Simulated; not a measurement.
**Geometry relaxation of C$_{3}$H$_{9}$Al**

The run: geometry relaxation of C$_{3}$H$_{9}$Al, SMILES [CH3][Al]([CH3])[CH3]. Method and program: r2SCAN/def2-SVP, RKS.

The geometry comes from this level: PBE0-D4/def2-TZVP. Figures and captions count atoms from 1; the log counts them from 0 in places.

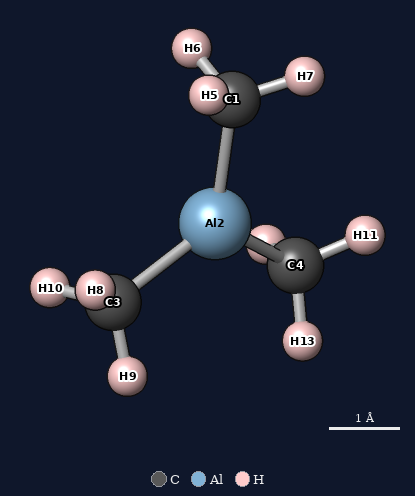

The input geometry (ball-and-stick view, seen at a tilt; atoms are numbered from 1 in the order of the input). Sticks mark near contacts. Bond lengths as drawn: Al–C 1.96 Å and C–H 1.09 to 1.10 Å.

### Input file
```yaml
crystal:
  periodic: [false, false, false]
  atoms:
    - {symbol: C, position_ang: [-0.494100, 1.704120, -0.827550]}
    - {symbol: Al, position_ang: [0.040170, -0.003580, -0.030910]}
    - {symbol: C, position_ang: [1.221370, -0.027200, 1.531300]}
    - {symbol: C, position_ang: [-0.686290, -1.680610, -0.735260]}
    - {symbol: H, position_ang: [0.263360, 2.483150, -0.703080]}
    - {symbol: H, position_ang: [-1.405360, 2.074820, -0.341540]}
    - {symbol: H, position_ang: [-0.723910, 1.618210, -1.893400]}
    - {symbol: H, position_ang: [1.916950, 0.816720, 1.546080]}
    - {symbol: H, position_ang: [1.802660, -0.950480, 1.607140]}
    - {symbol: H, position_ang: [0.626840, 0.043510, 2.450840]}
    - {symbol: H, position_ang: [-0.909840, -1.626780, -1.804530]}
    - {symbol: H, position_ang: [-1.631190, -1.919800, -0.231290]}
    - {symbol: H, position_ang: [-0.020650, -2.532080, -0.567790]}
basis:
  gaussian: {orbitals: def2-SVP}
hamiltonian: {xc: r2scan}
relax: {}
```

Run as:
```bash
dft run molecule.yaml --threads 1 --pin off --max-ram 3480MiB --events-out events.jsonl --progress --plain --runs-dir runs
```

### The program's output
```
The last accepted step is kept in runs//last_step.txt (removed where the run ends without a failure and the disk answers)
Functional definition: r2SCAN
  name "r2SCAN"
  parameter k0 = 0.174
  parameter k1 = 0.065
  parameter a1 = 4.9479
  exchange = r2scan_x(k0 = k0, k1 = k1, a1 = a1)
  correlation = r2scan_c
1189 factors; their error is unknown
mean field evaluation 1: about -9830.8596 eV, gradient 8.3e1 eV
mean field evaluation 2: about -9820.9205 eV, gradient 9.7e1 eV
mean field evaluation 4: about -9848.0048 eV, gradient 1.2e0 eV
mean field evaluation 8: about -9847.9660 eV, gradient 1.7e-1 eV
mean field evaluation 16: about -9847.9660 eV, gradient 5.6e-6 eV
mean field -9847.96601887 eV, -361.9060760023 hartree, gradient 5.6e-6 eV, S^2 0.000000; 0 other end points of the search recorded, 0 dependent functions left out
the calculation of the forces begins
reference -9847.96603046 eV, -361.9060764282 hartree; 20, 20 occupied and 85, 85 virtual orbitals, 1189 factors
relax step   1: F+E_penalty+E_count = -9847.96601887 eV  Δ(F+E_penalty+E_count) = +0.000e0 eV  max|allowed force component| = 3.078e-1 eV/Å  Δτ_max = 0.0000 Å  (25 SCF iters, accepted)
these checks for a lower state are left out or cut short: starts, cluster_reference, orbital_swaps, neighbouring_geometries, increment
1189 factors; their error is unknown
mean field -9847.97989072 eV, -361.9065857834 hartree, gradient 1.2e-5 eV, S^2 0.000000; 0 other end points of the search recorded, 0 dependent functions left out
the calculation of the forces begins
reference -9847.97990235 eV, -361.9065862110 hartree; 20, 20 occupied and 85, 85 virtual orbitals, 1189 factors
relax step   2: F+E_penalty+E_count = -9847.97989072 eV  Δ(F+E_penalty+E_count) = -1.387e-2 eV  max|allowed force component| = 1.030e-1 eV/Å  Δτ_max = 0.0136 Å  (28 SCF iters, accepted)
these checks for a lower state are left out or cut short: starts, cluster_reference, orbital_swaps, neighbouring_geometries, increment
1189 factors; their error is unknown
mean field -9847.98103052 eV, -361.9066276701 hartree, gradient 1.3e-5 eV, S^2 0.000000; 0 other end points of the search recorded, 0 dependent functions left out
the calculation of the forces begins
reference -9847.98104217 eV, -361.9066280984 hartree; 20, 20 occupied and 85, 85 virtual orbitals, 1189 factors
relax step   3: F+E_penalty+E_count = -9847.98103052 eV  Δ(F+E_penalty+E_count) = -1.140e-3 eV  max|allowed force component| = 6.230e-2 eV/Å  Δτ_max = 0.0075 Å  (28 SCF iters, accepted)
these checks for a lower state are left out or cut short: starts, cluster_reference, orbital_swaps, neighbouring_geometries, increment
1189 factors; their error is unknown
mean field evaluation 32: about -9847.9812 eV, gradient 2.3e-1 eV
mean field -9847.98134799 eV, -361.9066393371 hartree, gradient 9.0e-6 eV, S^2 0.000000; 0 other end points of the search recorded, 0 dependent functions left out
the calculation of the forces begins
reference -9847.98135964 eV, -361.9066397654 hartree; 20, 20 occupied and 85, 85 virtual orbitals, 1189 factors
relax step   4: F+E_penalty+E_count = -9847.98134799 eV  Δ(F+E_penalty+E_count) = -3.175e-4 eV  max|allowed force component| = 3.564e-3 eV/Å  Δτ_max = 0.0032 Å  (21 SCF iters, accepted)
```

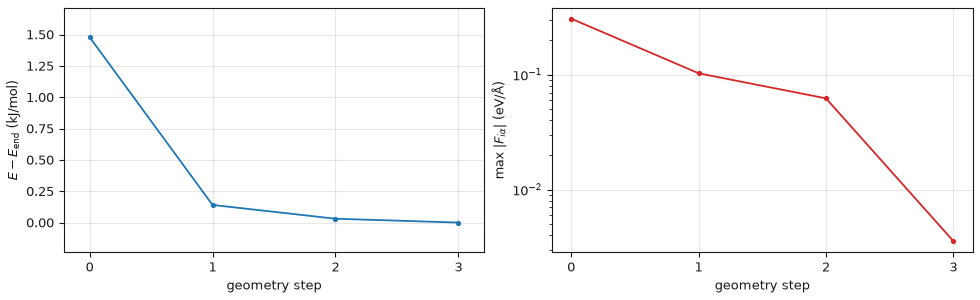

Progress of the relaxation, step by step (the first geometry is step 0 here and step 1 in the log).

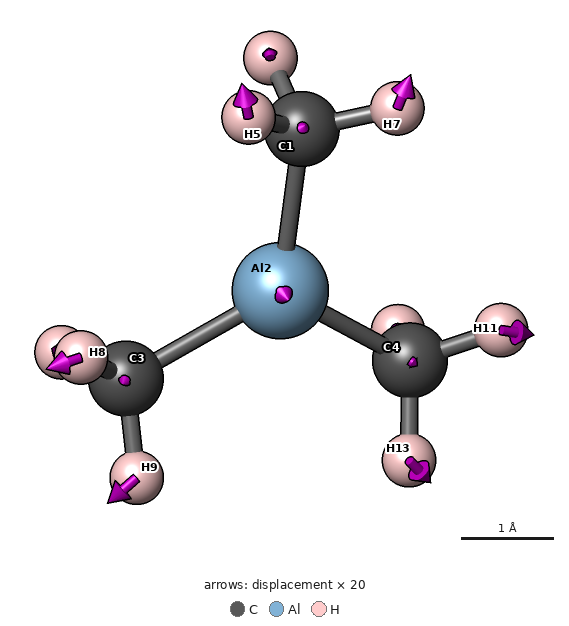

The starting structure with the displacements as pink arrows, magnified 20 times (ball-and-stick view, seen at a tilt). The two geometries are laid on each other by the best rigid fit. The largest moves after the best rigid fit, 0.022 Å, are those of H5, H7, H8, H9, H11 and H13. By element the largest moves are H 0.022 Å, Al 0.012 Å, C 0.006 Å. Among the contacts that change: C1–H6 1.097 → 1.107 Å, C1–H5 1.094 → 1.103 Å, Al2–C3 1.959 → 1.963 Å. Over 3 geometry steps the energy falls by 1.48 kJ/mol. The largest force component goes from 0.31 to 0.0036 eV/Å. (Atoms are counted from 1 in the order of the input.)

```
1189 factors; their error is unknown
mean field -9847.98134799 eV, -361.9066393371 hartree, gradient 9.1e-6 eV, S^2 0.000000; 1 other end points of the search recorded, 0 dependent functions left out
the calculation of the forces begins
reference -9847.98135964 eV, -361.9066397654 hartree; 20, 20 occupied and 85, 85 virtual orbitals, 1189 factors
Total energy: -9847.98135964 eV, -361.9066397654 hartree
Atom 0 at    -0.492139     1.707466    -0.831492 Å, force     0.000142     0.002344    -0.001615 eV/Å
Atom 1 at     0.049964    -0.004426    -0.038556 Å, force    -0.002085     0.000207     0.001599 eV/Å
Atom 2 at     1.226971    -0.027561     1.532147 Å, force     0.002419    -0.000285     0.001517 eV/Å
Atom 3 at    -0.684790    -1.684378    -0.739209 Å, force    -0.000235    -0.002324    -0.001648 eV/Å
Atom 4 at     0.260119     2.504643    -0.706476 Å, force     0.002538     0.001298     0.000564 eV/Å
Atom 5 at    -1.412050     2.077519    -0.339565 Å, force    -0.002294    -0.001206     0.002600 eV/Å
Atom 6 at    -0.732184     1.633951    -1.905779 Å, force    -0.000124    -0.001052    -0.002752 eV/Å
Atom 7 at     1.930497     0.821728     1.562208 Å, force     0.001601     0.002306    -0.000934 eV/Å
Atom 8 at     1.813991    -0.956952     1.624946 Å, force     0.001241    -0.002534    -0.000689 eV/Å
Atom 9 at     0.623927     0.045177     2.457468 Å, force    -0.003564     0.000381     0.000836 eV/Å
Atom 10 at    -0.921525    -1.641638    -1.815880 Å, force    -0.000028     0.000962    -0.002748 eV/Å
Atom 11 at    -1.637248    -1.922626    -0.228098 Å, force    -0.002029     0.001493     0.002678 eV/Å
Atom 12 at    -0.025523    -2.552903    -0.571703 Å, force     0.002417    -0.001591     0.000593 eV/Å
Dipole moment:    -0.007948     0.000699     0.006126 e Å
```

### Trajectory as extended XYZ (Å, eV, eV/Å), 4 frames, from step=1 to step=4
```
13
Properties=species:S:1:pos:R:3:forces:R:3 step=1 energy=-9847.96602
C    -0.4941    1.7041   -0.8276    0.1127  -0.2951   0.1214
Al    0.0402   -0.0036   -0.0309    0.0028  -0.0007  -0.0018
C     1.2214   -0.0272    1.5313   -0.1830   0.0015  -0.2852
C    -0.6863   -1.6806   -0.7353    0.1455   0.2872   0.1055
H     0.2634    2.4832   -0.7031    0.1974   0.2490   0.0304
H    -1.4054    2.0748   -0.3415   -0.2514   0.1233   0.1185
H    -0.7239    1.6182   -1.8934   -0.0833   0.0029  -0.3078
H     1.9169    0.8167    1.5461    0.2064   0.2404   0.0361
H     1.8027   -0.9505    1.6071    0.1742  -0.2620   0.0535
H     0.6268    0.0435    2.4508   -0.1422   0.0189   0.2681
H    -0.9098   -1.6268   -1.8045   -0.0846  -0.0101  -0.3074
H    -1.6312   -1.9198   -0.2313   -0.2629  -0.0878   0.1246
H    -0.0207   -2.5321   -0.5678    0.1685  -0.2676   0.0442
13
Properties=species:S:1:pos:R:3:forces:R:3 step=2 energy=-9847.97989
C    -0.4936    1.7071   -0.8301    0.0455  -0.1014   0.0364
Al    0.0445   -0.0040   -0.0343   -0.0001  -0.0002   0.0003
C     1.2250   -0.0274    1.5330   -0.0559  -0.0004  -0.1030
C    -0.6861   -1.6838   -0.7377    0.0565   0.0979   0.0307
H     0.2630    2.4966   -0.7052    0.0489   0.0732   0.0047
H    -1.4105    2.0791   -0.3408   -0.0755   0.0395   0.0336
H    -0.7291    1.6270   -1.9022   -0.0248   0.0086  -0.0843
H     1.9257    0.8211    1.5553    0.0593   0.0632   0.0170
H     1.8104   -0.9555    1.6171    0.0507  -0.0688   0.0216
H     0.6261    0.0441    2.4575   -0.0400   0.0057   0.0822
H    -0.9165   -1.6352   -1.8128   -0.0260  -0.0103  -0.0837
H    -1.6366   -1.9237   -0.2301   -0.0792  -0.0290   0.0357
H    -0.0223   -2.5454   -0.5696    0.0406  -0.0780   0.0087
13
Properties=species:S:1:pos:R:3:forces:R:3 step=3 energy=-9847.98103
C    -0.4912    1.7048   -0.8303   -0.0232   0.0623  -0.0263
Al    0.0490   -0.0043   -0.0378    0.0075  -0.0005  -0.0061
C     1.2251   -0.0276    1.5296    0.0396  -0.0002   0.0599
C    -0.6835   -1.6817   -0.7381   -0.0301  -0.0610  -0.0229
H     0.2601    2.5033   -0.7065    0.0035  -0.0068   0.0050
H    -1.4113    2.0768   -0.3394    0.0040  -0.0077   0.0022
H    -0.7319    1.6332   -1.9048    0.0015  -0.0087   0.0025
H     1.9294    0.8213    1.5615   -0.0053   0.0019  -0.0072
H     1.8134   -0.9563    1.6239   -0.0055  -0.0019  -0.0070
H     0.6237    0.0449    2.4564   -0.0035   0.0000  -0.0082
H    -0.9207   -1.6410   -1.8150    0.0023   0.0086   0.0019
H    -1.6366   -1.9218   -0.2281    0.0049   0.0073   0.0018
H    -0.0255   -2.5516   -0.5714    0.0043   0.0068   0.0045
13
Properties=species:S:1:pos:R:3:forces:R:3 step=4 energy=-9847.98135
C    -0.4921    1.7075   -0.8315    0.0001   0.0023  -0.0016
Al    0.0500   -0.0044   -0.0386   -0.0021   0.0002   0.0016
C     1.2270   -0.0276    1.5321    0.0024  -0.0003   0.0015
C    -0.6848   -1.6844   -0.7392   -0.0002  -0.0023  -0.0016
H     0.2601    2.5046   -0.7065    0.0025   0.0013   0.0006
H    -1.4121    2.0775   -0.3396   -0.0023  -0.0012   0.0026
H    -0.7322    1.6340   -1.9058   -0.0001  -0.0011  -0.0028
H     1.9305    0.8217    1.5622    0.0016   0.0023  -0.0009
H     1.8140   -0.9570    1.6249    0.0012  -0.0025  -0.0007
H     0.6239    0.0452    2.4575   -0.0036   0.0004   0.0008
H    -0.9215   -1.6416   -1.8159    0.0000   0.0010  -0.0027
H    -1.6372   -1.9226   -0.2281   -0.0020   0.0015   0.0027
H    -0.0255   -2.5529   -0.5717    0.0024  -0.0016   0.0006
```

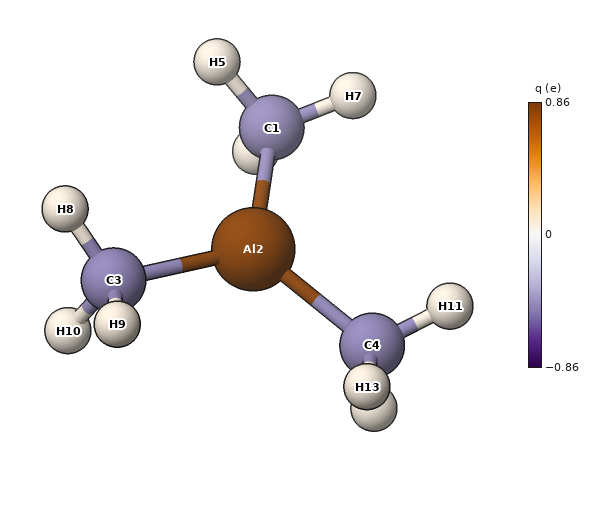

Mulliken charges, as the colour of each atom (ball-and-stick view, seen at a tilt; atoms are numbered from 1 in the order of the input). By element: C −0.45, Al +0.81 and H +0.06 e.

### Results in brief

```tsv
quantity	value
outcome	converged
total energy	−361.906640 hartree
basis functions	105
largest force	0.004 eV/Å
SCF solution under orbital rotations	stable
dipole moment	0.05 D
hardware	1 thread of Arm Neoverse V1, 24 GiB of memory available, shared host
wall time	30 s
peak memory	0.15 GiB
```
